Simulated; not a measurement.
# GaP: Seebeck coefficient of electrons by r²SCAN and PBEsol

GaP (space group F4̄3m, No. 216); a = 5.452 Å. The same cell, computed in the unnamed code with r²SCAN and PBEsol; rigid bands, constant relaxation time.

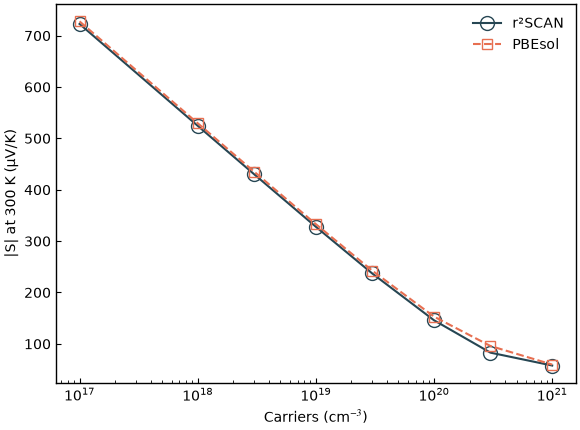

```
functional  gap (eV)  |S| at 10²⁰ cm⁻³ (µV/K)
    r²SCAN      1.85                      146
    PBEsol      1.47                      153
```

The gap ranges from 1.47 to 1.85 eV, but |S| of electrons at 10²⁰ cm⁻³ differs by only 7 µV/K: with one kind of carrier S depends on the shape of its own band edge, not on the gap.

Measured cost of this study's runs, whether or not they are used above (unnamed code, GaP, 2 atoms), all on 4 threads of Arm Neoverse N1, shared host:

| run | level | k-mesh | cutoff | dense mesh | runs | wall time |
| --- | --- | --- | --- | --- | --- | --- |
| SCF | r2SCAN | 6×6×6 | 500 eV | – | 1 | 1.7 s |
| cell relaxation | r2SCAN | 8×8×8 | 500 eV | – | 2 | 6.2 to 11 s each |
| SCF, dense-mesh levels and bands, from a saved state | r2SCAN | 8×8×8 | 500 eV | 18×18×18 | 1 | 12 s |
| SCF and states at listed k-points, from a saved state | r2SCAN | 8×8×8 | 500 eV | – | 3 | 6.4 to 12 s each |
| SCF | PBEsol | 8×8×8 | 420 eV | – | 1 | 1.4 s |
| SCF, dense-mesh levels and bands, from a saved state | PBEsol | 8×8×8 | 420 eV | 18×18×18 | 1 | 5.6 s |
| SCF and states at listed k-points, from a saved state | PBEsol | 8×8×8 | 420 eV | – | 3 | 1.7 to 5.3 s each |

Each time is that of one step. Some steps read the files of earlier runs, which need not all be listed here.
